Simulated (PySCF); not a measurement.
**C₄H₇BO₂: a tour of settings**

Which settings matter for C₄H₇BO₂ (`CC#CCB(O)O`)?

Computed with PySCF 2.14.0, with density-fitted response routines of our own, on a single molecule in the gas phase. Atoms are numbered from 0 throughout.

## (1) Starting geometry

14 atoms, charge 0, multiplicity 1; geometry from: GFN2-xTB.

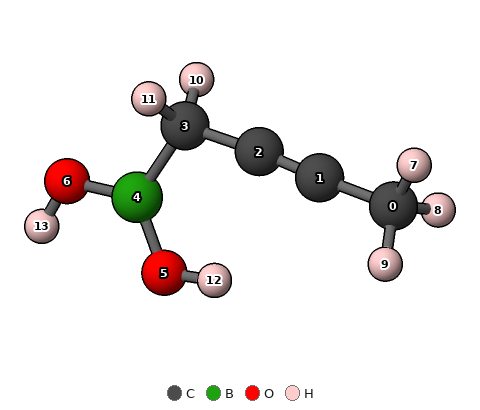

The starting geometry (carbon dark grey, boron green, oxygen red, hydrogen pink), atoms numbered.

## (2) Indirect couplings: HCTH407/pcSseg-1

What the job is given:

```
{"job": {"kind": "j", "xc": "HCTH407", "basis": "pcSseg-1", "scf": {"aux": "def2-universal-jkfit"}}, "charge": 0, "multiplicity": 1}
C      2.793909     0.010843     1.164697
C      1.534564    -0.137142     0.462817
C      0.518547    -0.282460    -0.157931
C     -0.761684    -0.415818    -0.824137
B     -1.977784     0.143082     0.069741
O     -1.794931     0.685334     1.301385
O     -3.227596     0.069798    -0.430337
H      3.621343     0.002827     0.455183
H      2.927886    -0.809906     1.869676
H      2.810688     0.953066     1.713303
H     -0.931385    -1.467752    -1.066162
H     -0.726450     0.120141    -1.775695
H     -0.885671     0.705214     1.603836
H     -3.902113     0.422300     0.151507
```

Method: HCTH407/pcSseg-1 indirect spin-spin coupling, non-relativistic, gas phase.

Run with:

```
$ OMP_NUM_THREADS=1 python probes_run.py task.json out
```

The driver reads the jobs from task.json and runs them one after another.

Standard output:

```text
final grid: 116064 points
cycle   1  E = -331.6698800480  dE =  8.739e-01  |g| = 1.123e+00  |ddm| = 3.814e+00
cycle   2  E = -331.2470950555  dE =  4.228e-01  |g| = 1.847e+00  |ddm| = 2.701e+00
cycle   3  E = -331.9062875602  dE = -6.592e-01  |g| = 1.977e-01  |ddm| = 1.931e+00
cycle   4  E = -331.9144138850  dE = -8.126e-03  |g| = 6.612e-02  |ddm| = 2.733e-01
cycle   5  E = -331.9148139969  dE = -4.001e-04  |g| = 5.583e-02  |ddm| = 9.830e-02
cycle   6  E = -331.9155574247  dE = -7.434e-04  |g| = 1.165e-02  |ddm| = 4.746e-02
cycle   7  E = -331.9155897648  dE = -3.234e-05  |g| = 2.751e-03  |ddm| = 1.167e-02
cycle   8  E = -331.9155908983  dE = -1.133e-06  |g| = 1.455e-03  |ddm| = 3.203e-03
cycle   9  E = -331.9155912734  dE = -3.751e-07  |g| = 3.658e-04  |ddm| = 1.288e-03
cycle  10  E = -331.9155913015  dE = -2.812e-08  |g| = 6.290e-05  |ddm| = 3.703e-04
cycle  11  E = -331.9155913021  dE = -5.923e-10  |g| = 4.006e-05  |ddm| = 1.356e-04
cycle  12  E = -331.9155913025  dE = -4.000e-10  |g| = 7.292e-06  |ddm| = 5.605e-05
converged SCF energy = -331.9155913025

Indirect spin-spin couplings (Hz)
  i      j    bonds     total        FC       PSO       DSO        SD
  0 C    1 C    1     79.881    81.100    -1.398     0.179         -
  0 C    2 C    2      7.342     7.650    -0.172    -0.135         -
  0 C    3 C    3      1.300     1.344     0.021    -0.066         -
  0 C    4 B    4     -1.014    -1.000     0.017    -0.034     0.003
  0 C    7 H    1    138.990   137.106     1.312     0.572         -
  0 C    8 H    1    138.734   136.829     1.331     0.574         -
  0 C    9 H    1    138.564   136.640     1.347     0.577         -
  0 C   10 H    4     -1.503    -1.449     0.173    -0.227         -
  0 C   11 H    4     -1.510    -1.456     0.173    -0.227         -
  1 C    2 C    1    204.012   197.843     6.000     0.169         -
  1 C    3 C    2      6.694     7.040    -0.226    -0.120         -
  1 C    4 B    3      4.176     4.180    -0.064    -0.029     0.090
  1 C    6 O    4     -0.805    -0.858     0.020     0.033         -
  1 C    7 H    2    -12.072   -12.003     0.116    -0.185         -
  1 C    8 H    2    -12.223   -12.150     0.107    -0.180         -
  1 C    9 H    2    -12.192   -12.110     0.098    -0.179         -
  1 C   10 H    3      5.996     5.809     0.568    -0.380         -
  1 C   11 H    3      6.002     5.813     0.570    -0.381         -
  1 C   12 H    5     -0.375    -0.238    -0.620     0.482         -
  1 C   13 H    5      0.466     0.501     0.253    -0.288         -
  2 C    3 C    1     77.078    78.485    -1.634     0.227         -
  2 C    4 B    2     -6.752    -6.735    -0.045     0.092    -0.064
  2 C    5 O    3      0.233     0.081     0.168    -0.017         -
  2 C    6 O    3     -3.497    -3.455    -0.071     0.028         -
  2 C    7 H    3      5.864     5.706     0.538    -0.381         -
  2 C    8 H    3      6.160     5.967     0.586    -0.393         -
  2 C    9 H    3      6.275     6.056     0.621    -0.401         -
  2 C   10 H    2    -12.433   -12.339    -0.023    -0.071         -
  2 C   11 H    2    -12.512   -12.418    -0.024    -0.070         -
  2 C   13 H    4      1.228     1.272     0.321    -0.366         -
  3 C    4 B    1     77.827    78.223    -1.103     0.342     0.365
  3 C    5 O    2      0.617     0.073     0.535     0.009         -
  3 C    6 O    2    -13.816   -14.091     0.280    -0.005         -
  3 C    7 H    4     -1.501    -1.454     0.163    -0.211         -
  3 C    8 H    4     -1.493    -1.443     0.162    -0.211         -
  3 C    9 H    4     -1.479    -1.431     0.167    -0.215         -
  3 C   10 H    1    136.750   134.470     1.434     0.846         -
  3 C   11 H    1    136.578   134.291     1.440     0.846         -
  3 C   12 H    3      0.527     0.621    -0.185     0.091         -
  3 C   13 H    3      5.562     5.722     0.465    -0.625         -
  4 B    5 O    1    -23.629   -28.463     5.210    -0.145    -0.231
  4 B    6 O    1    -23.570   -28.080     4.884    -0.139    -0.235
  4 B    7 H    5      2.580     2.630     0.139    -0.190     0.001
  4 B    8 H    5      0.372     0.427     0.072    -0.121    -0.006
  4 B    9 H    5      1.856     1.917     0.034    -0.086    -0.009
  4 B   10 H    2     -6.163    -6.322    -0.081     0.117     0.123
  4 B   11 H    2     -6.157    -6.322    -0.081     0.120     0.125
  4 B   12 H    2     -1.018     0.378    -0.463    -0.835    -0.098
  4 B   13 H    2     -4.361    -2.983    -0.320    -0.940    -0.118
  5 O   10 H    3     -0.441    -0.517    -0.109     0.185         -
  5 O   11 H    3     -0.430    -0.504    -0.108     0.182         -
  5 O   12 H    1    -87.718   -76.657   -10.674    -0.386         -
  5 O   13 H    3     -0.021    -0.592     0.610    -0.039         -
  6 O    7 H    6     -0.208    -0.233    -0.064     0.089         -
  6 O    9 H    6     -0.175    -0.203    -0.048     0.075         -
  6 O   10 H    3      0.105     0.067     0.031     0.007         -
  6 O   11 H    3      0.122     0.085     0.029     0.009         -
  6 O   12 H    3     -1.223    -1.625    -0.044     0.446         -
  6 O   13 H    1    -83.498   -71.490   -11.650    -0.358         -
  7 H    8 H    2    -12.164   -12.009     2.754    -2.909         -
  7 H    9 H    2    -12.117   -11.962     2.748    -2.902         -
  7 H   10 H    5      0.526     0.681     0.564    -0.719         -
  7 H   11 H    5      3.116     3.250     0.399    -0.533         -
  8 H    9 H    2    -12.034   -11.887     2.754    -2.901         -
  8 H   10 H    5      2.974     3.112     0.406    -0.543         -
  8 H   11 H    5      3.844     4.042     0.833    -1.032         -
  9 H   10 H    5      3.898     4.099     0.844    -1.044         -
  9 H   11 H    5      0.466     0.628     0.584    -0.746         -
  9 H   12 H    7      0.195     0.006    -1.105     1.295         -
 10 H   11 H    2    -16.044   -16.150     2.211    -2.105         -
 10 H   12 H    4     -0.432    -0.193     0.934    -1.173         -
 10 H   13 H    4     -0.929    -0.586     1.924    -2.267         -
 11 H   12 H    4     -0.423    -0.186     0.918    -1.155         -
 11 H   13 H    4     -0.946    -0.604     1.915    -2.258         -
 12 H   13 H    4     -1.132    -0.507     2.481    -3.105         -
```

Wall time 20 s (1 thread of Arm Neoverse V1, shared host).

The basis is not made for couplings: without tight functions at the nuclei these values are rough.

Beyond four bonds or across contacts, the largest of 1 Hz or more: H9–H10 3.9 Hz, H8–H11 3.8 Hz, H7–H11 3.1 Hz, H8–H10 3.0 Hz.

Couplings of 1 Hz or more over one to four bonds, nine at most for each number, with means over like pairs (isotopes 11B, 13C, 1H, 17O):

```csv
pair,bonds,J (Hz),Fermi contact (Hz)
C1–C2,1,204.0,197.8
C0–H7,1,138.8,136.9
C3–H10,1,136.7,134.4
O5–H12,1,-85.6,-74.1
C0–C1,1,79.9,81.1
C3–B4,1,77.8,78.2
C2–C3,1,77.1,78.5
B4–O5,1,-23.6,-28.3
H10–H11,2,-16.0,-16.1
C2–H10,2,-12.5,-12.4
C1–H7,2,-12.2,-12.1
H7–H8,2,-12.1,-12.0
C0–C2,2,7.3,7.7
C2–B4,2,-6.8,-6.7
C1–C3,2,6.7,7.0
C3–O5,2,-6.6,-7.0
B4–H10,2,-6.2,-6.3
C2–H7,3,6.1,5.9
C1–H10,3,6.0,5.8
C1–B4,3,4.2,4.2
C3–H12,3,3.0,3.2
C2–O5,3,-1.6,-1.7
C0–C3,3,1.3,1.3
C0–H10,4,-1.5,-1.5
C3–H7,4,-1.5,-1.4
H12–H13,4,-1.1,-0.5
C0–B4,4,-1.0,-1.0
```

Means hide unlike values in this fixed geometry: C3–O5 from -13.8 to 0.6 Hz; C3–H12 from 0.5 to 5.6 Hz. They hold only if the pairs exchange fast.

The spin-dipole term was solved for some atoms only; pairs without it lack that part.

The response was solved for the nuclei of B, C, H alone, so couplings that need other nuclei can be missing.

Quadrupole couplings from the field gradients of the same density:

```csv
atom,isotope,eQq/h (MHz),η
O6,17O,-8.522,0.16
O5,17O,-8.009,0.17
B4,11B,3.177,0.25
```

## (3) Shielding tensors: BP86/aug-cc-pVDZ

Settings changed since step 2:

```diff
@@ -1,2 +1,2 @@
-{"job": {"kind": "j", "xc": "HCTH407", "basis": "pcSseg-1", "scf": {"aux": "def2-universal-jkfit"}}, "charge": 0, "multiplicity": 1}
+{"job": {"kind": "nmr", "xc": "BP86", "basis": "aug-cc-pVDZ", "pop": false, "scf": {"aux": "def2-qzvpp-jkfit"}, "grid": 1}, "charge": 0, "multiplicity": 1}
 C      2.793909     0.010843     1.164697
```

Method: GIAO BP86/aug-cc-pVDZ NMR shielding, non-relativistic, gas phase.

Standard output:

```text
final grid: 53568 points
cycle   1  E = -331.8018915315  dE =  9.122e-01  |g| = 1.045e+00  |ddm| = 1.461e+01
cycle   2  E = -331.2869510390  dE =  5.149e-01  |g| = 1.914e+00  |ddm| = 6.105e+00
cycle   3  E = -332.0179692850  dE = -7.310e-01  |g| = 2.066e-01  |ddm| = 3.100e+00
cycle   4  E = -332.0273633157  dE = -9.394e-03  |g| = 6.175e-02  |ddm| = 8.246e-01
cycle   5  E = -332.0282541295  dE = -8.908e-04  |g| = 2.844e-02  |ddm| = 2.751e-01
cycle   6  E = -332.0283866112  dE = -1.325e-04  |g| = 1.652e-02  |ddm| = 8.018e-02
cycle   7  E = -332.0284544699  dE = -6.786e-05  |g| = 2.840e-03  |ddm| = 3.457e-02
cycle   8  E = -332.0284556611  dE = -1.191e-06  |g| = 1.612e-03  |ddm| = 6.146e-03
cycle   9  E = -332.0284562108  dE = -5.498e-07  |g| = 3.161e-04  |ddm| = 2.606e-03
cycle  10  E = -332.0284562335  dE = -2.270e-08  |g| = 5.783e-05  |ddm| = 9.052e-04
cycle  11  E = -332.0284562341  dE = -5.809e-10  |g| = 3.223e-05  |ddm| = 2.918e-04
cycle  12  E = -332.0284562344  dE = -2.782e-10  |g| = 5.716e-06  |ddm| = 1.162e-04
converged SCF energy = -332.0284562344

GIAO shielding tensors (ppm)
atom      isotropic    diamagn.    paramagn.     s11        s22        s33       span
  0 C      188.096     242.371     -54.275    179.786    180.427    204.077     24.291
  1 C      122.404     268.375    -145.971     48.950     49.361    268.900    219.950
  2 C      119.421     254.152    -134.731     39.176     48.697    270.389    231.213
  3 C      186.301     231.211     -44.910    173.750    179.558    205.595     31.844
  4 B       78.912     200.235    -121.323     66.210     71.013     99.512     33.302
  5 O      210.100     377.898    -167.797     89.047    248.915    292.339    203.292
  6 O      231.766     369.716    -137.950    136.512    265.991    292.795    156.283
  7 H       29.690      27.222       2.468     24.717     28.057     36.296     11.579
  8 H       29.728      28.038       1.689     24.986     28.072     36.126     11.140
  9 H       29.748      29.611       0.137     24.753     28.421     36.069     11.315
 10 H       29.760      25.145       4.615     24.415     29.321     35.544     11.129
 11 H       29.763      26.059       3.704     24.415     29.323     35.552     11.137
 12 H       26.532      33.665      -7.133     19.549     25.774     34.274     14.726
 13 H       28.118      32.441      -4.323     22.912     24.025     37.417     14.504
```

Run time: 27 s. Hardware: 1 thread of Arm Neoverse V1, shared host; peak memory 0.77 GiB.

Shifts follow as δ = σ(reference) − σ, with reference shieldings (ppm) from runs at the same level and on the same kind of geometry: 1H TMS 31.84, 13C TMS 193.6, 17O H2O 335.4. The references are single molecules in the gas phase, so shifts against H2O, NH3, PH3, H3PO4 or CFCl3 are not on the usual liquid scales and can be off by tens of ppm. Atoms listed in one row are averaged.

```csv
atoms,environment,σ (ppm),δ (ppm)
C2,alkyne carbon,119.4,74.2
C1,alkyne carbon,122.4,71.2
C3,propargylic sp3 CH2 bonded to B,186.3,7.3
C0,propargylic methyl carbon,188.1,5.5
"H12, H13",hydrogen on an oxygen bonded to B,27.33,4.52
"H7, H8, H9",hydrogen on a propargylic methyl carbon,29.72,2.12
"H10, H11",hydrogen on a propargylic sp3 CH2 bonded to B,29.76,2.08
B4,"boron bonded to C, 2 O",78.9,–
"O5, O6","oxygen bonded to B, H",220.9,114.5
```

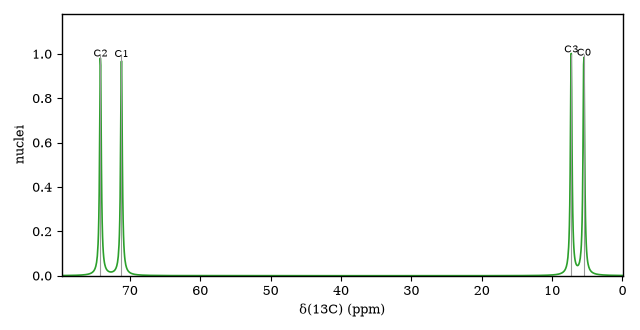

13C lines at the computed shifts, without couplings. Lines are broadened to a width of 0.27 ppm (Lorentzian).

(Continued in part 2 of 2.)
